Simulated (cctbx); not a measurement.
# Structure factors of BaAu₂: free atoms against the crystal

BaAu₂ (space group P6/mmm, No. 191); a = 4.927 Å and c = 4.183 Å. Static structure factors of the conventional cell, from a PBE density from GPAW (a 450 eV cutoff and 6 × 6 × 6 k-points), are set against those of free spherical atoms at the same places. The geometry is the one relaxed with PBE. The right panel gives the relative changes of the structure factors for X-rays and for electrons, without the weakest reflections.

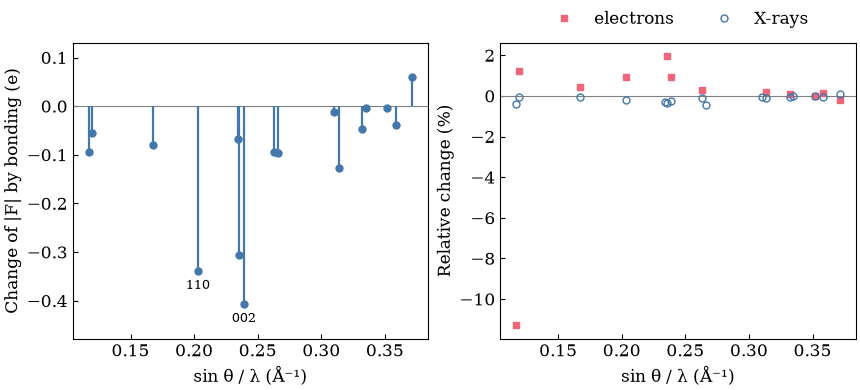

Among the reflections shown the largest change is on 002: |F| goes from 170.24 to 169.83 e, a change of −0.2 %. Electrons feel the nuclei and the electrons together, and at low angles the two nearly cancel, so the same change of density weighs more: for electrons the structure factor of 100 changes by −11.3 %, for X-rays by −0.4 %.

| reflection | d (Å) | free atoms (e) | crystal (e) | change (e) |
| --- | --- | --- | --- | --- |
| 100 | 4.267 | 23.84 | 23.75 | −0.095 |
| 001 | 4.183 | 97.53 | 97.47 | −0.056 |
| 101 | 2.987 | 116.62 | 116.55 | −0.080 |
| 110 | 2.463 | 178.37 | 178.03 | −0.339 |
| 200 | 2.134 | 21.99 | 21.92 | −0.068 |
| 111 | 2.123 | 86.30 | 85.99 | −0.305 |
| 002 | 2.092 | 170.24 | 169.83 | −0.407 |
| 201 | 1.901 | 102.85 | 102.76 | −0.094 |

The structure is taken as given: this run doesn't tell whether it is the form that the compound takes at room conditions.

Unless a measurement is named, the values are calculated.

Wall times in the study that this comes from, which may hold more runs than are used here (BaAu2), all on 1 thread of Intel Xeon at 2.80GHz (Skylake/Cascade Lake), shared host:

| program | run | level | atoms | k-mesh | cutoff | wall time |
| --- | --- | --- | --- | --- | --- | --- |
| GPAW | SCF and density | PBE | 3 | 6×6×6 | 450 eV | 32 s |
| cctbx | structure factors | – | – | – | – | 0.57 s |

Each time is that of one step. Some steps read the files of earlier runs, which need not all be listed here.
